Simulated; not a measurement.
# CuMoPd in the AlB2 type: electron–phonon coupling and resistivity

Question: is the lattice of CuMoPd in the AlB2 type stable, and if so, what are its coupling constant and resistivity?

Method: DFT LDA, scalar-relativistic, plane waves, PAW; PAW set soft_1.

The structure was built from a prototype and need not be the compound's stable phase.

### 1. Starting point

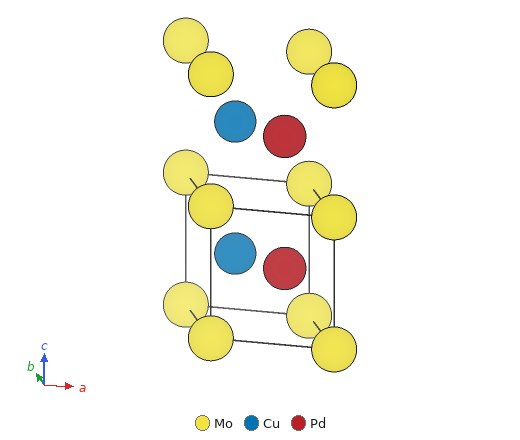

The starting structure, seen slightly off an axis (molybdenum yellow, copper blue, palladium red). 1×1×2 cells are drawn. Some periodic images of atoms are drawn too.

### 2. Rough relaxation

Large forces or a large pressure at the start call for a first relaxation with loose thresholds.

Contents of input.yaml:

```yaml
crystal:
  lattice:
    - [3.59092, 0.0, 0.0]
    - [-1.79546, 3.10983, 0.0]
    - [0.0, 0.0, 3.77047]
  atoms:
    - { symbol: Mo, position: [0.0, 0.0, 0.0] }
    - { symbol: Cu, position: [0.33333333, 0.66666667, 0.5] }
    - { symbol: Pd, position: [0.66666667, 0.33333333, 0.5] }
kpoints:
  mp_grid: { grid: [6, 6, 6] }
hamiltonian:
  xc: lda
  pseudopotentials: { kind: paw, paw: { folder: soft_1 }, xc_functional: pbe }
scf:
  occupations: { method: gaussian, width: 0.1 }
output:
  forces: true
  stress: true
  eigenvalues: true
relax:
  adjacent_minimum: "off"
  f_tol: 0.05
  max_steps: 80
  cell: { stress_tol: 0.5 }
```

Command:

```console
> dft run input.yaml --threads 4 --pin off --max-ram 12288MiB --backend cpu --events-out ev --progress --plain --runs-dir out
```

Numbers of over 12 decimals in the logs are rounded to 6 here.

Output:

```text
The last accepted step is kept in <dir> (removed where the run ends without a failure and the disk answers)
Engine: dft, x86_64-unknown-linux-gnu
Pseudopotentials: kind: paw
Pseudopotential: Mo, paw, valence charge 14, recommended cutoff 420 eV (normal), soft_1/Mo.paw
Pseudopotential: Cu, paw, valence charge 19, recommended cutoff 420 eV (normal), soft_1/Cu.paw
Pseudopotential: Pd, paw, valence charge 18, recommended cutoff 420 eV (normal), soft_1/Pd.paw
Functional definition: SPW92
  exchange = slater_x
  correlation = pw_c
Crystal: 3 atoms, lattice volume = 42.105 Å³
Basis set: ecut = 420 eV, 805 PW (Γ)
Bands: 31, of which v1, the nominal top of the filled ones, is band 26 counted from 1 (25 counted from 0)
Symmetry: 12 space group operations
Space group: P-6m2 (ITA 187), of the structure as read, at distance tolerance 3.5e-5 Å
k-points: 28 of 216 (time reversal used)
Non-local potential: Mo, projectors of the file, l = 0: 3, l = 1: 2, l = 2: 2, l = 3: 1
Non-local potential: Cu, projectors of the file, l = 0: 3, l = 1: 2, l = 2: 3, l = 3: 1
Non-local potential: Pd, projectors of the file, l = 0: 2, l = 1: 2, l = 2: 2, l = 3: 1
PAW form: soft (Blöchl's): semilocal exchange-correlation on the pseudo side does not see the compensation charge
PAW frozen core: Mo, regenerated for the run's functional, and the local potential with it (the file was generated under x = pbe(κ = 0.804, μ = 0.219515), c = pbe(β = 0.066725))
PAW frozen core: Cu, regenerated for the run's functional, and the local potential with it (the file was generated under x = pbe(κ = 0.804, μ = 0.219515), c = pbe(β = 0.066725))
PAW frozen core: Pd, regenerated for the run's functional, and the local potential with it (the file was generated under x = pbe(κ = 0.804, μ = 0.219515), c = pbe(β = 0.066725))
PAW one-centre angular grid: Mo, 590 points (default); XC on 64 Gauss nodes
PAW one-centre angular grid: Cu, 590 points (default); XC on 64 Gauss nodes
PAW one-centre angular grid: Pd, 590 points (default); XC on 64 Gauss nodes
Initial density: superposition of atomic densities (chi_scale 0.1, normalization cell, long waves kept (reshape's long-wave potential 0.00 eV rms))
Initial wavefunctions: pseudopotential atomic-orbital guess
Functional: x = slater, c = lda
SCF iter   1: F=—  HF=-18243.052527 eV  |F-HF|=—  |Δ(HF+E_count)|=         —  Δρ=2.15e-1  dr2=2.46e1  ethr=3.10e-3  ⟨swp⟩=4.6  Hψ=2863  notcnv=0
preconditioner: auto → Kerker (q_TF=auto, 2.817 Å⁻¹)  [metal: Δε(μ)=0.032 eV  Ē_g=6.982 eV  σ=0.100 eV  W_gap=0.18  n_scr=20 (ndim 8)  ℏωp=29.7 eV  f_vac=0.000  D(μ)=2.95/eV (n_scr^D=28)]
SCF iter   2: F=—  HF=-18239.667415 eV  |F-HF|=—  |Δ(HF+E_count)|=    3.39e0  Δρ=9.03e-2  dr2=4.71e0  ethr=3.10e-3  ⟨swp⟩=2.0  Hψ=1805  notcnv=0  defer=12
SCF iter   3: F=—  HF=-18238.809326 eV  |F-HF|=—  |Δ(HF+E_count)|=   8.58e-1  Δρ=4.58e-2  dr2=6.31e-1  ethr=3.10e-3  ⟨swp⟩=2.1  Hψ=1441  notcnv=0  defer=12
SCF iter   4: F=—  HF=-18238.705492 eV  |F-HF|=—  |Δ(HF+E_count)|=   1.04e-1  Δρ=1.31e-2  dr2=7.04e-2  ethr=1.24e-3  ⟨swp⟩=2.1  Hψ=1455  notcnv=0  defer=13
SCF iter   5: F=—  HF=-18238.689038 eV  |F-HF|=—  |Δ(HF+E_count)|=   1.65e-2  Δρ=3.84e-3  dr2=6.78e-3  ethr=1.38e-4  ⟨swp⟩=2.2  Hψ=1456  notcnv=0  defer=13
SCF iter   6: F=—  HF=-18238.687339 eV  |F-HF|=—  |Δ(HF+E_count)|=   1.70e-3  Δρ=1.15e-3  dr2=5.55e-4  ethr=1.33e-5  ⟨swp⟩=2.7  Hψ=1400  notcnv=0  defer=13
SCF iter   7: F=—  HF=-18238.687221 eV  |F-HF|=—  |Δ(HF+E_count)|=   1.18e-4  Δρ=4.79e-4  dr2=1.21e-4  ethr=1.09e-6  ⟨swp⟩=2.2  Hψ=1391  notcnv=0  defer=13
SCF iter   8: F=—  HF=-18238.687193 eV  |F-HF|=—  |Δ(HF+E_count)|=   2.77e-5  Δρ=1.94e-4  dr2=1.57e-5  ethr=2.38e-7  ⟨swp⟩=2.2  Hψ=1257  notcnv=0  defer=13
SCF iter   9: F=—  HF=-18238.687192 eV  |F-HF|=—  |Δ(HF+E_count)|=   1.26e-6  Δρ=4.90e-5  dr2=1.02e-6  ethr=3.08e-8  ⟨swp⟩=2.2  Hψ=1232  notcnv=0  defer=13
SCF iter  10: F=—  HF=-18238.687192 eV  |F-HF|=—  |Δ(HF+E_count)|=   1.90e-7  Δρ=2.04e-5  dr2=1.68e-7  ethr=2.00e-9  ⟨swp⟩=2.0  Hψ=1560  notcnv=0  defer=13
SCF iter  11: F=-18238.687192 eV  HF=-18238.687192 eV  |F-HF|=3.78e-8  |Δ(HF+E_count)|=   1.02e-8  Δρ=6.45e-6  dr2=1.99e-8  ethr=1.96e-10  ⟨swp⟩=6.2  Hψ=3020  notcnv=0
SCF 1 converged in 11 iterations: F = -18238.687192 eV  dr2 = 1.99e-8
  greatest PAW one-centre occupation: 1.000 electrons in one spin orbital (limit 2), on the Cu atom at site 1 (counted from 0), in its partial waves of l = 0
relax step   1: F+E_penalty+E_count = -18238.68719229 eV  Δ(F+E_penalty+E_count) = +0.000e0 eV  max|allowed force component| = 1.141e-16 eV/Å  Δτ_max = 0.0000 Å  P = +30.136 GPa  Ω = 42.105 Å³  (11 SCF iters, dr2 threshold 1.00e-7 eV, accepted)
Crystal: 3 atoms, lattice volume = 44.919 Å³
Basis set: ecut = 420 eV, 889 PW (Γ)
Initial density: handed on by an earlier stage of this run
Initial wavefunctions: those handed on with the density
iter 1 solved again at ethr=1.74e-4 eV; its pass at ethr=3.10e-3 eV (dr2=8.88e-2 eV) is discarded
SCF iter   1: F=—  HF=-18239.839620 eV  |F-HF|=—  |Δ(HF+E_count)|=         —  Δρ=1.29e-2  dr2=8.94e-2  ethr=1.74e-4  ⟨swp⟩=1.0  Hψ=4617  notcnv=0
preconditioner: auto → Kerker (q_TF=auto, 2.787 Å⁻¹)  [metal: Δε(μ)=0.020 eV  Ē_g=6.378 eV  σ=0.100 eV  W_gap=0.11  n_scr=20 (ndim 8)  ℏωp=28.8 eV  f_vac=0.000  D(μ)=7.91/eV (n_scr^D=144)]
SCF iter   2: F=—  HF=-18239.825807 eV  |F-HF|=—  |Δ(HF+E_count)|=   1.38e-2  Δρ=6.29e-3  dr2=2.21e-2  ethr=1.74e-4  ⟨swp⟩=1.0  Hψ=868  notcnv=0
SCF iter   3: F=—  HF=-18239.821155 eV  |F-HF|=—  |Δ(HF+E_count)|=   4.65e-3  Δρ=1.52e-3  dr2=1.52e-3  ethr=4.33e-5  ⟨swp⟩=2.4  Hψ=1328  notcnv=0
SCF iter   4: F=—  HF=-18239.820807 eV  |F-HF|=—  |Δ(HF+E_count)|=   3.48e-4  Δρ=2.02e-3  dr2=1.27e-3  ethr=2.98e-6  ⟨swp⟩=2.0  Hψ=1582  notcnv=0
SCF iter   5: F=—  HF=-18239.820603 eV  |F-HF|=—  |Δ(HF+E_count)|=   2.04e-4  Δρ=3.35e-4  dr2=3.11e-5  ethr=2.49e-6  ⟨swp⟩=2.0  Hψ=1116  notcnv=0
SCF iter   6: F=—  HF=-18239.820601 eV  |F-HF|=—  |Δ(HF+E_count)|=   1.82e-6  Δρ=1.15e-4  dr2=1.04e-5  ethr=6.10e-8  ⟨swp⟩=2.0  Hψ=1222  notcnv=0
SCF iter   7: F=—  HF=-18239.820597 eV  |F-HF|=—  |Δ(HF+E_count)|=   4.26e-6  Δρ=4.04e-5  dr2=5.93e-7  ethr=2.03e-8  ⟨swp⟩=2.0  Hψ=1587  notcnv=0
SCF iter   8: F=—  HF=-18239.820597 eV  |F-HF|=—  |Δ(HF+E_count)|=   3.33e-7  Δρ=1.35e-5  dr2=8.85e-8  ethr=5.88e-10  ⟨swp⟩=4.8  Hψ=3106  notcnv=0
SCF iter   9: F=-18239.820597 eV  HF=-18239.820597 eV  |F-HF|=2.40e-9  |Δ(HF+E_count)|=   2.53e-8  Δρ=3.71e-6  dr2=4.98e-9  ethr=1.74e-10  ⟨swp⟩=4.6  Hψ=2797  notcnv=0
SCF 2 converged in 9 iterations: F = -18239.820597 eV  dr2 = 4.98e-9
[...]
[... from here on, the SCF cycles and remarks between the steps are left out ...]
relax step   4: F+E_penalty+E_count = -18241.13845079 eV  Δ(F+E_penalty+E_count) = -6.452e-1 eV  max|allowed force component| = 2.313e-17 eV/Å  Δτ_max = 0.0000 Å  P = -1.962 GPa  Ω = 43.744 Å³  energy of the carried Pulay correction = -9.619e-4 eV  (8 SCF iters, dr2 threshold 3.00e-7 eV, accepted)
relax step   5: F+E_penalty+E_count = -18241.78761354 eV  Δ(F+E_penalty+E_count) = -6.492e-1 eV  max|allowed force component| = 1.958e-16 eV/Å  Δτ_max = 0.0000 Å  P = -2.751 GPa  Ω = 42.561 Å³  energy of the carried Pulay correction = -5.790e-4 eV  (8 SCF iters, dr2 threshold 3.00e-7 eV, accepted)
relax step   6: F+E_penalty+E_count = -18242.42858383 eV  Δ(F+E_penalty+E_count) = -6.410e-1 eV  max|allowed force component| = 4.472e-17 eV/Å  Δτ_max = 0.0000 Å  P = -1.705 GPa  Ω = 41.161 Å³  energy of the carried Pulay correction = -8.936e-5 eV  (8 SCF iters, dr2 threshold 3.00e-7 eV, accepted)
relax step   7: F+E_penalty+E_count = -18242.94901229 eV  Δ(F+E_penalty+E_count) = -5.204e-1 eV  max|allowed force component| = 6.322e-17 eV/Å  Δτ_max = 0.0000 Å  P = +2.360 GPa  Ω = 39.600 Å³  energy of the carried Pulay correction = +4.942e-4 eV  (6 SCF iters, dr2 threshold 3.00e-7 eV, accepted)
relax step   8: F+E_penalty+E_count = -18243.16836076 eV  Δ(F+E_penalty+E_count) = -2.193e-1 eV  max|allowed force component| = 1.715e-17 eV/Å  Δτ_max = 0.0000 Å  P = -7.833 GPa  Ω = 40.479 Å³  energy of the carried Pulay correction = +2.287e-6 eV  (6 SCF iters, dr2 threshold 3.00e-7 eV, accepted)
relax step   9: F+E_penalty+E_count = -18243.19953829 eV  Δ(F+E_penalty+E_count) = -3.118e-2 eV  max|allowed force component| = 8.751e-17 eV/Å  Δτ_max = 0.0000 Å  P = +0.651 GPa  Ω = 39.292 Å³  energy of the carried Pulay correction = +5.325e-4 eV  (6 SCF iters, dr2 threshold 3.00e-7 eV, accepted)
relax step  10: F+E_penalty+E_count = -18243.19969208 eV  Δ(F+E_penalty+E_count) = -1.538e-4 eV  max|allowed force component| = 1.658e-17 eV/Å  Δτ_max = 0.0000 Å  P = +0.008 GPa  Ω = 39.380 Å³  energy of the carried Pulay correction = +4.939e-4 eV  (6 SCF iters, dr2 threshold 3.00e-7 eV, accepted)
relax step  11: F+E_penalty+E_count = -18243.27009183 eV  Δ(F+E_penalty+E_count) = -7.040e-2 eV  max|allowed force component| = 1.002e-17 eV/Å  Δτ_max = 0.0000 Å  P = +2.981 GPa  Ω = 39.380 Å³  stress off target by 4.42e0 GPa  SCF on the basis re-selected at this cell (its energy is not comparable with the rows above)  (6 SCF iters)
relax step  12: F+E_penalty+E_count = -18243.27751176 eV  Δ(F+E_penalty+E_count) = -7.420e-3 eV  max|allowed force component| = 5.725e-17 eV/Å  Δτ_max = 0.0000 Å  P = +0.535 GPa  Ω = 39.757 Å³  energy of the carried Pulay correction = -1.156e-4 eV  (6 SCF iters, dr2 threshold 3.00e-7 eV, accepted)
relax step  13: F+E_penalty+E_count = -18243.27772099 eV  Δ(F+E_penalty+E_count) = -2.092e-4 eV  max|allowed force component| = 2.968e-17 eV/Å  Δτ_max = 0.0000 Å  P = +0.055 GPa  Ω = 39.835 Å³  energy of the carried Pulay correction = -1.389e-4 eV  (6 SCF iters, dr2 threshold 3.00e-7 eV, accepted)
iter 1 solved again at ethr=5.34e-8 eV; its pass at ethr=3.10e-3 eV (dr2=2.72e-5 eV) is discarded
SCF iter   1: F=—  HF=-18243.277778 eV  |F-HF|=—  |Δ(HF+E_count)|=         —  Δρ=6.80e-4  dr2=3.82e-6  ethr=5.34e-8  ⟨swp⟩=3.0  Hψ=5382  notcnv=0
preconditioner: auto → none  [insulator: Δε(μ)=0.270 eV  Ē_g=7.164 eV  σ=0.100 eV  W_gap=0.84  n_scr=8 (ndim 8)  ℏωp=30.6 eV  f_vac=0.000  D(μ)=0.26/eV (n_scr^D=0)  ε∞_Penn≈19.2]
SCF iter   2: F=—  HF=-18243.277841 eV  |F-HF|=—  |Δ(HF+E_count)|=   6.23e-5  Δρ=3.40e-4  dr2=9.58e-7  ethr=7.48e-9  ⟨swp⟩=1.0  Hψ=868  notcnv=0
SCF iter   3: F=—  HF=-18243.277861 eV  |F-HF|=—  |Δ(HF+E_count)|=   2.04e-5  Δρ=5.57e-6  dr2=6.26e-9  ethr=1.88e-9  ⟨swp⟩=1.0  Hψ=868  notcnv=0
iter 4 did not close the SCF: its close was put off for the readings that it lacked (scf_convergence_deferred on its scf_iter line)
SCF iter   4: F=-18243.277861 eV  HF=-18243.277861 eV  |F-HF|=1.46e-11  |Δ(HF+E_count)|=   1.41e-9  Δρ=4.68e-7  dr2=1.42e-11  ethr=1.23e-11  ⟨swp⟩=2.1  Hψ=1207  notcnv=0
iter 5 did not close the SCF: its close was put off for the readings that it lacked (scf_convergence_deferred on its scf_iter line)
SCF iter   5: F=-18243.277861 eV  HF=-18243.277861 eV  |F-HF|=7.28e-12  |Δ(HF+E_count)|=  1.46e-11  Δρ=9.36e-8  dr2=4.63e-13  ethr=1.00e-12  ⟨swp⟩=1.0  Hψ=868  notcnv=0
SCF iter   6: F=-18243.277861 eV  HF=-18243.277861 eV  |F-HF|=0.00e0  |Δ(HF+E_count)|=  7.28e-12  Δρ=2.20e-8  dr2=1.53e-13  ethr=1.00e-12  ⟨swp⟩=1.1  Hψ=1851  notcnv=0
SCF 14 converged in 6 iterations: F = -18243.277861 eV  dr2 = 1.53e-13
relax step  14: F+E_penalty+E_count = -18243.27786119 eV  Δ(F+E_penalty+E_count) = -1.402e-4 eV  max|allowed force component| = 1.773e-17 eV/Å  Δτ_max = 0.0000 Å  P = +0.054 GPa  Ω = 39.835 Å³  stress off target by 7.77e-2 GPa  SCF on the basis re-selected at this cell (its energy is not comparable with the rows above)  (6 SCF iters)
basis re-selected at this cell: Δ(F+E_penalty+E_count) = -1.402e-4 eV, ΔP = -0.001 GPa vs the last step (what re-selecting the basis moved, of the pressure what is left beyond the Pulay correction that the steps carried, after the strain that the cell walked since its last selection, with what the two solves' SCF thresholds leave and, on support functions, any second-order correction that the steps lacked; it is no m [...]
SCF converged after 6 iterations
Free energy (F): -18243.277861 eV
Harris-Foulkes:  -18243.277861 eV  (|F-HF|=0.00e0)
Internal energy: -18243.276562 eV  (E = F + TS)
E sigma→0 (E₀):  -18243.277211 eV
Entropy (-TS):   -0.001300 eV (-0.433 meV/atom)
Fermi energy:    20.597319 eV
--- Per-component energies (eV) ---
  E_band       = -495.334082
  E_kinetic    = 1137.229004
  E_local      = -7246.272165  (includes V_loc(G=0)·N_el)
  E_nonlocal   = 1417.530400
  E_hartree    = 3005.786637
  E_xc         = -384.825345
  E_vxc        = -487.482456  (∫ρ·V_xc dr)
  E_paw        = -8524.644796  (= ΣΔE_a)
  E_vpaw       = -1327.913114  (= ΣTr[D̂ρ^β])
  E_aug_tail   = 0.001001  (compensation charges beyond the density's cutoff)
  E_ewald      = -7649.684509
  E_core_change = 1.603211  (= ΣΔE_core)
  E_smearing   = -0.001300  (= −TS)
  E_closure    = -0.000000  (closes the sum)
  Σ components = -18243.277861   (vs F -18243.277861, Δ=0.00e0)
--- Forces (eV/Å), atoms counted from 1 ---
  atom   1  Mo     0.00000000    -0.00000000     0.00000000
  atom   2  Cu    -0.00000000     0.00000000    -0.00000000
  atom   3  Pd    -0.00000000     0.00000000    -0.00000000
  max |Σ_I F_I| component: 3.01e-17 eV/Å
--- Stress (GPa, compression-positive) ---
        0.077690       0.000000      -0.000000
        0.000000       0.077690       0.000000
       -0.000000       0.000000       0.005959
  P = ⅓ Tr σ = 0.0538 GPa (0.538 kbar)
--- Band table (eV; the first three rows and the last of 28) ---
  k-point 0: bands = [... 22 lower, 18.4235, 18.4235, 18.6277, 18.6277, 23.1135, 23.1135, 26.6071, 27.6479, ... 1 higher]
  k-point 1: bands = [... 22 lower, 18.1015, 18.9844, 19.7614, 19.7614, 22.1107, 22.1107, 26.8388, 29.1564, ... 1 higher]
  k-point 2: bands = [... 22 lower, 18.5937, 20.9446, 20.9446, 21.4521, 21.4521, 21.9005, 26.8905, 27.8481, ... 1 higher]
  k-point 27: bands = [... 22 lower, 19.2562, 19.3853, 19.8791, 20.8485, 23.1272, 23.6256, 25.1078, 25.3066, ... 1 higher]
--- Relaxed structure (12 steps of the walk, 12 accepted, 2 SCFs on fresh bases) ---
  F+E_penalty+E_count = -18243.27786119 eV   max|allowed force component| = 1.773e-17 eV/Å   (the final SCF, on the basis selected at the relaxed cell)
  cell:  # Å, volume = 39.8346 Å³
    - [4.235308, 3.5770638983704396e-17, 9.333183221651382e-18]
    - [-2.117654, 3.667884, -4.666591610825687e-18]
    - [9.799849538030285e-18, 0, 2.564248]
  atoms:
    - { symbol: Mo, position: [0, 0, 0] }
    - { symbol: Cu, position: [0.333333, 0.666667, 0.500000] }
    - { symbol: Pd, position: [0.666667, 0.333333, 0.500000] }
```

Wall time 19 s (4 threads of Intel Xeon Platinum 8488C (Sapphire Rapids), shared host); peak memory 0.47 GiB; 70 s of CPU time.

Step by step:

| step | energy less that of the first step (eV) | largest force component (eV/Å) | pressure (GPa) | volume (Å³) |
| --- | --- | --- | --- | --- |
| 1 | 0.0000 | 0.0000 | 30.14 | 42.11 |
| 2 | -1.1334 | 0.0000 | 5.54 | 44.92 |
| 3 | -1.8061 | 0.0000 | 0.29 | 44.63 |
| 4 | -2.4513 | 0.0000 | -1.96 | 43.74 |
| 5 | -3.1004 | 0.0000 | -2.75 | 42.56 |
| 6 | -3.7414 | 0.0000 | -1.70 | 41.16 |
| 7 | -4.2618 | 0.0000 | 2.36 | 39.60 |
| 8 | -4.4812 | 0.0000 | -7.83 | 40.48 |
| 9 | -4.5123 | 0.0000 | 0.65 | 39.29 |
| 10 | -4.5125 | 0.0000 | 0.01 | 39.38 |
| 11* | -4.5829 | 0.0000 | 2.98 | 39.38 |
| 12 | -4.5903 | 0.0000 | 0.53 | 39.76 |
| 13 | -4.5905 | 0.0000 | 0.05 | 39.83 |
| 14* | -4.5907 | 0.0000 | 0.05 | 39.83 |

Relaxation steps marked * repeat the geometry before them on a plane-wave basis chosen anew for their cell, so energy and pressure can jump there.

The run keeps the 12 symmetry operations that it works with, so distortions that break them were not tested.

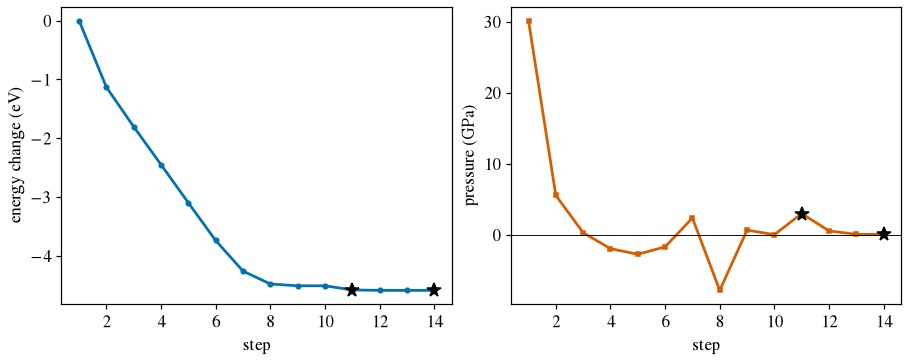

Energy and pressure along the relaxation. Stars mark steps on a basis chosen anew.

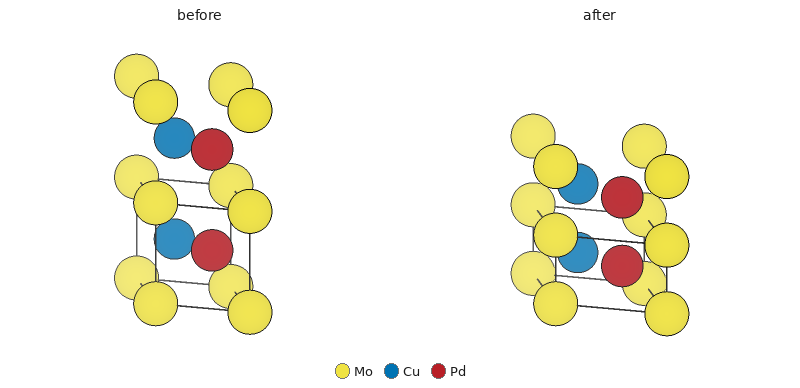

Before and after, at one scale.

| cell as run | before | after | change |
| --- | --- | --- | --- |
| a (Å) | 3.591 | 4.235 | +17.9 % |
| b (Å) | 3.591 | 4.235 | +17.9 % |
| c (Å) | 3.770 | 2.564 | -32.0 % |
| volume (Å³/atom) | 14.04 | 13.28 | -5.4 % |

The relaxed structure:

```xyz
3
Lattice="4.2353 0.0000 0.0000 -2.1177 3.6679 0.0000 0.0000 0.0000 2.5642" Properties=species:S:1:pos:R:3 pbc="T T T"
Mo    0.0000    0.0000    0.0000
Cu    0.0000    2.4453    1.2821
Pd    2.1177    1.2226    1.2821
```

This step gave:

```
pressure          : 0.05378 GPa
volume per atom   : 13.28 Å³/atom
metallic on mesh  : yes
gap on the k-mesh : 0 eV
```

The largest force is now zero by symmetry and the largest stress component 0.078 GPa.

### 3. Relaxation

Lattice constant and positions set the bands and the force constants, so the cell is relaxed first.

input.yaml, the sections that differ from step 2:

```yaml
crystal:
  lattice:
    - [4.2353077332, 0.0, 0.0]
    - [-2.1176538666, 3.6678840898, 0.0]
    - [0.0, 0.0, 2.5642484484]
  atoms:
    - { symbol: Mo, position: [0.0, 0.0, 0.0] }
    - { symbol: Cu, position: [0.3333333333, 0.6666666667, 0.5] }
    - { symbol: Pd, position: [0.6666666667, 0.3333333333, 0.5] }
kpoints:
  mp_grid: { grid: [9, 9, 12] }
relax:
  adjacent_minimum: "off"
  f_tol: 0.005
  max_steps: 80
  cell: { stress_tol: 0.05 }
# hamiltonian, scf, output: as in step 2
```

Output:

```text
[the first part of the log is left out]
  E_paw        = -8524.452351  (= ΣΔE_a)
  E_vpaw       = -1327.573238  (= ΣTr[D̂ρ^β])
  E_aug_tail   = 0.001049  (compensation charges beyond the density's cutoff)
  E_ewald      = -7639.312557
  E_core_change = 1.603211  (= ΣΔE_core)
  E_smearing   = -0.011123  (= −TS)
  E_closure    = -0.000000  (closes the sum)
  Σ components = -18243.173480   (vs F -18243.173480, Δ=0.00e0)
[...]
--- Stress (GPa, compression-positive) ---
        0.001255       0.000000       0.000000
        0.000000       0.001255       0.000000
        0.000000       0.000000      -0.001997
  P = ⅓ Tr σ = 0.0002 GPa (0.002 kbar)
--- Band table (eV; the first three rows and the last of 84) ---
[...]
--- Relaxed structure (4 steps of the walk, 4 accepted, 1 SCFs on fresh bases) ---
[...]
cell:  # Å, volume = 39.9877 Å³
    - [4.229685, 0, 0.0]
    - [-2.114843, 3.663015, 0.0]
    - [0.0, 0.0, 2.580953]
  atoms:
    - { symbol: Mo, position: [0, 0, 0.0] }
    - { symbol: Cu, position: [0.333333, 0.666667, 0.500000] }
    - { symbol: Pd, position: [0.666667, 0.333333, 0.500000] }
```

Wall time 16 s (4 threads); peak memory 0.55 GiB; 62 s of CPU time.

Relaxation path:

| step | energy less that of the first step (eV) | largest force component (eV/Å) | pressure (GPa) | volume (Å³) |
| --- | --- | --- | --- | --- |
| 1 | 0.0000 | 0.0000 | 1.06 | 39.83 |
| 2 | -0.0022 | 0.0000 | -0.58 | 40.08 |
| 3 | -0.0024 | 0.0000 | 0.05 | 39.98 |
| 4 | -0.0024 | 0.0000 | 0.00 | 39.99 |
| 5 | -0.0025 | 0.0000 | 0.00 | 39.99 |

The log counts 1 steps on a newly chosen plane-wave basis, not all of them marked here; energy and pressure can jump at such steps.

| conventional cell, symmetrised | before | after | change |
| --- | --- | --- | --- |
| a (Å) | 4.235 | 4.230 | -0.1 % |
| b (Å) | 4.235 | 4.230 | -0.1 % |
| c (Å) | 2.564 | 2.581 | +0.7 % |
| volume (Å³/atom) | 13.28 | 13.33 | +0.4 % |

The relaxed structure:

```cif
data_structure
_symmetry_space_group_name_H-M 'P 1'
_symmetry_Int_Tables_number 1
_cell_length_a 4.2297
_cell_length_b 4.2297
_cell_length_c 2.5810
_cell_angle_alpha 90.000
_cell_angle_beta 90.000
_cell_angle_gamma 120.000
_cell_volume 39.99
loop_
_atom_site_label
_atom_site_type_symbol
_atom_site_fract_x
_atom_site_fract_y
_atom_site_fract_z
_atom_site_occupancy
Mo1 Mo 0.00000 0.00000 0.00000 1
Cu2 Cu 0.33333 0.66667 0.50000 1
Pd3 Pd 0.66667 0.33333 0.50000 1
```

This step gave:

- pressure: 1.71e-4 GPa
- volume per atom: 13.33 Å³/atom

The largest force is now zero by symmetry and the largest stress component 0.0020 GPa.

[end of part 1 of 3]

[Logs are printed without paths, hosts, clocks, repeated set-up lines and the standing remarks that a program may print on its own settings, such as how far it seeks lower states.]

[Hosts, paths, dates, database ids (printed as entryN), source tags and the programs' standing remarks are cut or masked in the printed files.]
